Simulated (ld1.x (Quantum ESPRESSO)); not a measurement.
Pseudopotential generation for Ga

System: gallium (Ga, Z = 31), core [Ar] 3d10, reference valence 4s2 4p1, valence charge 3.
Method: ultrasoft potential, PBEsol, scalar-relativistic, made with ld1.x (Quantum ESPRESSO) 7.5.

### Input
```
 &input
   title='Ga', zed=31., rel=1, dft='PBESOL', iswitch=3,
   config='[Ar] 3d10 4s2 4p1 4d-2',
   nld=3, rlderiv=2.65, eminld=-3.0, emaxld=5.0, deld=0.02
 /
 &inputp
   pseudotype=3, tm=.true., lloc=-1, rcloc=2.35,
   nlcc=.true., rcore=1.50,
   which_augfun='PSQ', rmatch_augfun_nc=.true.,
   file_pseudopw='Ga.UPF', file_wfcaegen='ae.wfc', file_wfcncgen='nc.wfc', file_beta='beta', file_chi='chi', file_wfcusgen='us.wfc'
 /
6
4S  1  0   2.00   0.00  1.30  1.45  0.0
4S  1  0   0.00  -0.05  1.30  1.45  0.0
4P  2  1   1.00   0.00  2.35  2.45  0.0
4P  2  1   0.00   2.55  2.35  2.45  0.0
4D  3  2  -2.00   0.15  1.60  2.05  0.0
4D  3  2  -2.00   1.15  1.60  2.05  0.0
 &test
   configts(1)='4s2 4p1'
 /
```

Command:
```bash
ld1.x < Ga.in > Ga.out
```

### Output
```
     Program LD1 v.7.5
     --------------------------- All-electron run ----------------------------

     Ga
     scalar relativistic calculation

     atomic number is 31.00
     dft =PBESOL   lsd =0 sic =0 latt =0  beta=0.20 tr2=1.0E-14
     Exchange-correlation= PBESOL
                           (   1   4  10   8   0   0   0)
     mesh =1205 r(mesh) = 101.09016 a.u. xmin = -7.00 dx = 0.01250
     1 Ry =  13.60569312 eV, c = 137.03599908

     n l     nl                  e(Ry)          e(Ha)          e(eV)
     1 0     1S 1( 2.00)      -751.2393      -375.6196    -10221.1308
     2 0     2S 1( 2.00)       -92.6973       -46.3486     -1261.2108
     2 1     2P 1( 6.00)       -80.7184       -40.3592     -1098.2298
     3 0     3S 1( 2.00)       -10.8614        -5.4307      -147.7773
     3 1     3P 1( 6.00)        -7.2530        -3.6265       -98.6819
     3 2     3D 1(10.00)        -1.4084        -0.7042       -19.1618
     4 0     4S 1( 2.00)        -0.6587        -0.3294        -8.9623
     4 1     4P 1( 1.00)        -0.1889        -0.0945        -2.5706

     final scf error:  5.8E-15 reached in  29 iterations

     Etot =   -3884.919876 Ry,   -1942.459938 Ha,  -52857.027641 eV

     Ekin =    3950.569792 Ry,    1975.284896 Ha,   53750.240245 eV
     Encl =   -9365.519737 Ry,   -4682.759868 Ha, -127424.387475 eV
     Eh   =    1677.958912 Ry,     838.979456 Ha,   22829.794027 eV
     Exc  =    -147.928843 Ry,     -73.964421 Ha,   -2012.674438 eV

     normalization and overlap integrals

     s(1S/1S) =  1.000000  <r> =   0.0486  <r2> =    0.0032  r(max) =   0.0319
     s(2S/2S) =  1.000000  <r> =   0.2180  <r2> =    0.0561  r(max) =   0.1833
     s(2P/2P) =  1.000000  <r> =   0.1908  <r2> =    0.0446  r(max) =   0.1464
     s(3S/3S) =  1.000000  <r> =   0.6523  <r2> =    0.4915  r(max) =   0.5647
     s(3P/3P) =  1.000000  <r> =   0.6795  <r2> =    0.5450  r(max) =   0.5647
     s(3D/3D) =  1.000000  <r> =   0.8108  <r2> =    0.8637  r(max) =   0.5305
     s(4S/4S) =  1.000000  <r> =   2.3400  <r2> =    6.3737  r(max) =   1.8984
     s(4P/4P) =  1.000000  <r> =   3.3910  <r2> =   13.9148  r(max) =   2.5307

     ------------------------ End of All-electron run ------------------------

     --------------------- Generating US pseudopotential ---------------------

      Generating local potential from pseudized AE potential:
      Matching radius rcloc =   2.3500

      Local pseudo, rcloc= 2.377 Estimated cut-off energy=     4.30 Ry

      Computing core charge for nlcc:

       r > 1.52 : true rho core
       r < 1.52 : rho core = a sin(br)/r    a=   3.14  b=   1.75

      Integrated core pseudo-charge :   3.70
      Wfc-us  4S rcutus= 1.442  Estimated cut-off energy=    57.26 Ry
      Wfc-us  4S rcutus= 1.442  Estimated cut-off energy=    19.90 Ry
      Wfc-us  4P rcutus= 2.438  Estimated cut-off energy=    12.53 Ry
      Wfc-us  4P rcutus= 2.438  Estimated cut-off energy=    22.68 Ry
      Wfc-us  4D rcutus= 2.046  Estimated cut-off energy=    23.86 Ry
      Wfc-us  4D rcutus= 2.046  Estimated cut-off energy=    25.00 Ry

     Q pseudized with Bessel functions
     Expected ecutrho=     151.8372 due to l1=  2   l2=  2

       Warning: n=1, l=0 expected 0 nodes, found 1
       Setting wfc to zero for this iteration
       (This warning will only be printed once per wavefunction)

       Zero norm: self consistency problem; state:  1 (l=  0, j=0.0)

     ------------------- End of pseudopotential generation -------------------

     --------------------------- All-electron run ----------------------------

     Ga
     scalar relativistic calculation

     atomic number is 31.00
     dft =PBESOL   lsd =0 sic =0 latt =0  beta=0.20 tr2=1.0E-14
     Exchange-correlation= PBESOL
                           (   1   4  10   8   0   0   0)
     mesh =1205 r(mesh) = 101.09016 a.u. xmin = -7.00 dx = 0.01250
     1 Ry =  13.60569312 eV, c = 137.03599908

     n l     nl                  e(Ry)          e(Ha)          e(eV)
     1 0     1S 1( 2.00)      -751.2393      -375.6196    -10221.1308
     2 0     2S 1( 2.00)       -92.6973       -46.3486     -1261.2108
     2 1     2P 1( 6.00)       -80.7184       -40.3592     -1098.2298
     3 0     3S 1( 2.00)       -10.8614        -5.4307      -147.7773
     3 1     3P 1( 6.00)        -7.2530        -3.6265       -98.6819
     3 2     3D 1(10.00)        -1.4084        -0.7042       -19.1618
     4 0     4S 1( 2.00)        -0.6587        -0.3294        -8.9623
     4 1     4P 1( 1.00)        -0.1889        -0.0945        -2.5706

     final scf error:  5.8E-15 reached in  29 iterations

     Etot =   -3884.919876 Ry,   -1942.459938 Ha,  -52857.027641 eV

     Ekin =    3950.569792 Ry,    1975.284896 Ha,   53750.240245 eV
     Encl =   -9365.519737 Ry,   -4682.759868 Ha, -127424.387475 eV
     Eh   =    1677.958912 Ry,     838.979456 Ha,   22829.794027 eV
     Exc  =    -147.928843 Ry,     -73.964421 Ha,   -2012.674438 eV

     normalization and overlap integrals

     s(1S/1S) =  1.000000  <r> =   0.0486  <r2> =    0.0032  r(max) =   0.0319
     s(2S/2S) =  1.000000  <r> =   0.2180  <r2> =    0.0561  r(max) =   0.1833
     s(2P/2P) =  1.000000  <r> =   0.1908  <r2> =    0.0446  r(max) =   0.1464
     s(3S/3S) =  1.000000  <r> =   0.6523  <r2> =    0.4915  r(max) =   0.5647
     s(3P/3P) =  1.000000  <r> =   0.6795  <r2> =    0.5450  r(max) =   0.5647
     s(3D/3D) =  1.000000  <r> =   0.8108  <r2> =    0.8637  r(max) =   0.5305
     s(4S/4S) =  1.000000  <r> =   2.3400  <r2> =    6.3737  r(max) =   1.8984
     s(4P/4P) =  1.000000  <r> =   3.3910  <r2> =   13.9148  r(max) =   2.5307

     ------------------------ End of All-electron run ------------------------

     Computing logarithmic derivative in   2.64397

 %%%%%%%%%%%%%%%%%%%%%%%%%%%%%%%%%%%%%%%%%%%%%%%%%%%%%%%%%%%%%%%%%%%%%%%%%%%%%%
     Error in routine chargeps (1):
     negative rho
 %%%%%%%%%%%%%%%%%%%%%%%%%%%%%%%%%%%%%%%%%%%%%%%%%%%%%%%%%%%%%%%%%%%%%%%%%%%%%%

     stopping ...
```

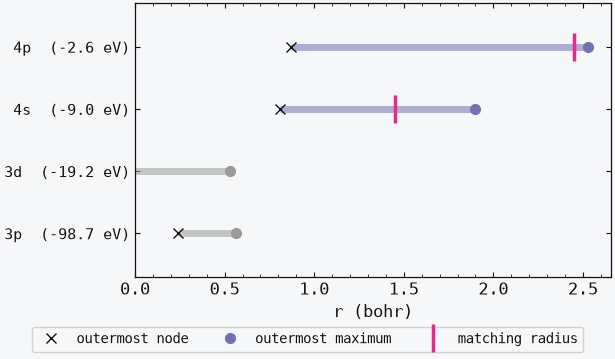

Fig. 1: Outer shells of the all-electron reference atom: each bar runs from the outermost node (or the nucleus) to the outermost maximum of u(r); the tick is the radius chosen for the pseudo-wave. Shells without a tick have no pseudo-wave of their own. Levels, nodes and maxima are from ld1.x, scalar-relativistic.

- Radii against the shells: 4s: 1.45 bohr, between node and maximum; 4p: 2.45 bohr, between node and maximum.

### Outcome

| quantity | value |
| --- | --- |
| outcome | ended with an error |
| hardware | 1 CPU thread, shared host |

### What went wrong

The generator stopped with the message “chargeps: negative rho”. In words: the spherical valence density built from the smooth waves and the augmentation charge turned negative at some radius.

Time and hardware: the run behind this lasted 0.38 s of wall time on one thread (processor not recorded).
